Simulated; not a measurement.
Consider C15H21LaO3S3 (fac-La(sacac)3) (charge −1, doublet).

The calculation's input:

```
crystal:
  periodic: [false, false, false]
  atoms:
    - {symbol: La, position_ang: [-0.103683, -0.151430, -0.299118]}
    - {symbol: S, position_ang: [0.029641, -0.999506, 2.495042]}
    - {symbol: C, position_ang: [1.272340, -0.219921, 3.404392]}
    - {symbol: C, position_ang: [1.296417, -0.607514, 4.869660]}
    - {symbol: C, position_ang: [2.250238, 0.695617, 2.959740]}
    - {symbol: C, position_ang: [2.479875, 1.218526, 1.668400]}
    - {symbol: C, position_ang: [3.615698, 2.197091, 1.450845]}
    - {symbol: O, position_ang: [1.783344, 0.935268, 0.615049]}
    - {symbol: H, position_ang: [2.130704, -0.121360, 5.418047]}
    - {symbol: H, position_ang: [0.341391, -0.331006, 5.367048]}
    - {symbol: H, position_ang: [1.392804, -1.708813, 4.983072]}
    - {symbol: H, position_ang: [2.948906, 1.053234, 3.735232]}
    - {symbol: H, position_ang: [4.186438, 2.411321, 2.375037]}
    - {symbol: H, position_ang: [3.216458, 3.152115, 1.044247]}
    - {symbol: H, position_ang: [4.313601, 1.802086, 0.680913]}
    - {symbol: S, position_ang: [-3.029321, 0.008985, -0.005450]}
    - {symbol: C, position_ang: [-3.564615, 1.642795, 0.132485]}
    - {symbol: C, position_ang: [-4.928019, 1.802771, 0.773873]}
    - {symbol: C, position_ang: [-2.897870, 2.817114, -0.271581]}
    - {symbol: C, position_ang: [-1.626695, 2.962134, -0.881038]}
    - {symbol: C, position_ang: [-1.166497, 4.343499, -1.307216]}
    - {symbol: O, position_ang: [-0.800407, 2.003956, -1.111751]}
    - {symbol: H, position_ang: [-5.308267, 2.843600, 0.700877]}
    - {symbol: H, position_ang: [-5.664999, 1.115132, 0.308606]}
    - {symbol: H, position_ang: [-4.882428, 1.523617, 1.849654]}
    - {symbol: H, position_ang: [-3.454487, 3.757568, -0.121481]}
    - {symbol: H, position_ang: [-1.913668, 5.134849, -1.104580]}
    - {symbol: H, position_ang: [-0.930297, 4.338215, -2.392908]}
    - {symbol: H, position_ang: [-0.218863, 4.596891, -0.784481]}
    - {symbol: S, position_ang: [-0.706499, -3.061813, -0.195782]}
    - {symbol: C, position_ang: [-0.005425, -3.949881, -1.489960]}
    - {symbol: C, position_ang: [-0.140025, -5.454706, -1.353458]}
    - {symbol: C, position_ang: [0.672509, -3.468212, -2.631649]}
    - {symbol: C, position_ang: [0.974843, -2.141762, -3.009511]}
    - {symbol: C, position_ang: [1.682910, -1.886537, -4.325232]}
    - {symbol: O, position_ang: [0.694369, -1.087411, -2.318270]}
    - {symbol: H, position_ang: [0.329454, -5.998780, -2.199633]}
    - {symbol: H, position_ang: [0.326760, -5.800928, -0.406747]}
    - {symbol: H, position_ang: [-1.209571, -5.748974, -1.292955]}
    - {symbol: H, position_ang: [1.015805, -4.240952, -3.339776]}
    - {symbol: H, position_ang: [1.908415, -2.815868, -4.883080]}
    - {symbol: H, position_ang: [2.630824, -1.335330, -4.142462]}
    - {symbol: H, position_ang: [1.057901, -1.225667, -4.964113]}
basis:
  gaussian: {orbitals: def2-TZVP, fitting: {mean_field: def2-universal-jkfit}, initial_orbitals: start.molden}
total_charge: -1
magnetization: {spin_polarized: true, initial_magnetization: 1}
hamiltonian: {xc: pbe0, dispersion: d4}
scf: {omitted_lower_state_checks: [starts]}
output: {orbitals: {seedname: orbitals}}
```

Run with:

```sh
dft run in.yaml --threads 2 --pin off --events-out ev --progress --plain --max-ram 32768MiB --backend cuda --devices 0, --max-vram 18GiB
```

Geometry: PBE-D4/def2-SVP; core potentials replace the inner electrons of La.

The calculation used UKS PBE0-D4/def2-TZVP.

What can the converged electron density, electron localisation function and spin density tell about the bonding?

Answer. C–O (1.29 Å): ρ at the midpoint is about 2.8 e/Å³; the ELF peaks at about 0.85 between the atoms; a short, strongly polar bond.
C–C (1.41 Å): ρ at the midpoint is about 2.1 e/Å³; the ELF peaks at about 0.95 between the atoms (localised, covalent bonding).
C–S (1.72 Å): ρ at the midpoint is about 1.4 e/Å³; the ELF peaks at about 0.90 between the atoms (localised, covalent bonding).
C–H (1.11 Å): the density is about 1.9 e/Å³ at the midpoint; the ELF climbs to about 1 towards the hydrogen, as it does in any bond to H; a covalent bond by its length.
The unpaired spin (1 electron) lies mostly on C3 (about 0.2), C6 (about 0.1), C31 (about 0.1), C17 (about 0.1), C34 (about 0.1) and C20 (about 0.1), in electrons by Hirshfeld's partition.

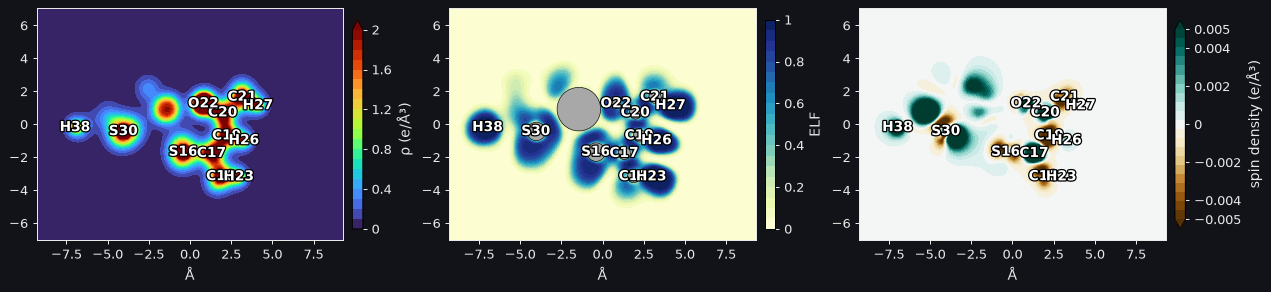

Computed electron density, electron localisation function and spin density on the plane of atoms C20, C21 and H27, in this order. Grey discs cover the atomic cores in the ELF map. 

Time and hardware: the PBE0-D4/def2-TZVP single point behind this (43 atoms in its input) took 43 s of wall time on one NVIDIA H100 GPU, with 2 threads of AMD EPYC 7R13. The host and GPU were shared with other jobs. The program was a development build.
